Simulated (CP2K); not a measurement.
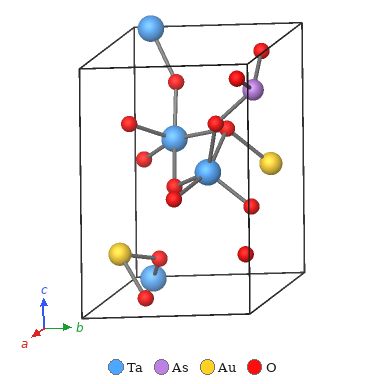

System: Ta₃AsAu₂O₁₃, space group P1 (No. 1) (cell built by us, not taken from a database). The picture shows the conventional cell.

The given structure:
```
Ta As Au O
1.0
     5.72386    0.00000    0.00000
     1.29464    6.25668    0.00000
     0.26816    1.30982    8.36637
Ta As Au O
3 1 2 13
Direct
  0.21713 0.30521 0.58431
  0.03325 0.11123 0.99855
  0.58248 0.62145 0.50482
  0.58707 0.89691 0.83049
  0.58004 0.09228 0.18613
  0.04485 0.82077 0.44682
  0.66201 0.69726 0.71088
  0.51632 0.13418 0.69625
  0.85098 0.88773 0.91932
  0.34466 0.87003 0.94651
  0.73015 0.29240 0.03095
  0.24622 0.21809 0.11075
  0.12900 0.09398 0.49104
  0.48032 0.38887 0.43499
  0.05966 0.26685 0.78594
  0.93330 0.53240 0.45645
  0.49975 0.85161 0.34971
  0.25256 0.62988 0.62473
  0.91878 0.95175 0.22636
```

Computed with CP2K 2026.2: DFT in Gaussian orbitals with a plane-wave density, no spin polarisation; energies at scaled volumes of the given cell, shape and fractions fixed, counted from the fit's minimum, third-order Birch-Murnaghan fit. Level: PBE.

- k mesh: 4×4×3
- occupations: Fermi–Dirac
- smearing width: 0.0259 eV
- potentials: GTH PBE with SR DZVP basis
- density cutoff: 8163 eV
- program settings: ngrids 5, basis sets Ta DZVP-MOLOPT-SR-GTH-q13, basis sets As DZVP-MOLOPT-SR-GTH-q5, basis sets Au DZVP-MOLOPT-SR-GTH-q11, basis sets O DZVP-MOLOPT-SR-GTH-q6

Describe the result: the energy and pressure against volume. The volume takes the values 14.82, 15.14, 15.45, 15.77, 16.08, 16.40, 16.72 Å³/atom.

A third-order Birch–Murnaghan fit gives V0 = 15.84 Å³/atom, B0 = 156 GPa and B′ = 4.5. The energy is 36.00 meV/atom at volume 14.82 Å³/atom and 21.37 meV/atom at 16.72 Å³/atom; the lowest computed point is at volume 15.77 Å³/atom (0.15 meV/atom), and no other minimum shows. The pressure falls from 12.05 GPa at volume 14.82 Å³/atom to −7.43 GPa at 16.72 Å³/atom, and changes sign near 15.84 Å³/atom.

```tsv
volume (Å³/atom)	energy (meV/atom)	pressure (GPa)
14.82	36.00	12.05
15.14	16.48	7.85
15.45	4.81	4.08
15.77	0.15	0.71
16.08	1.78	-2.31
16.40	9.08	-5.01
16.72	21.37	-7.43
```

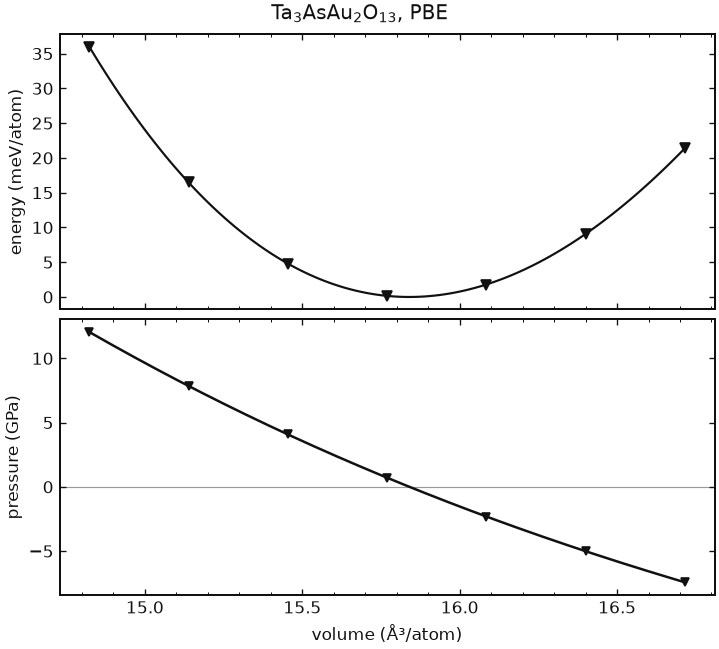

Keep in mind: spin-orbit coupling left out, heavy elements; shape and atomic fractions are frozen while scaling, which makes layered, chain and framework solids too stiff.

The PBE equation of state behind this (19 atoms in its input) needed 9 min of wall time on 6 threads of AMD EPYC 7R43 (Zen 3). The host was shared with other jobs.
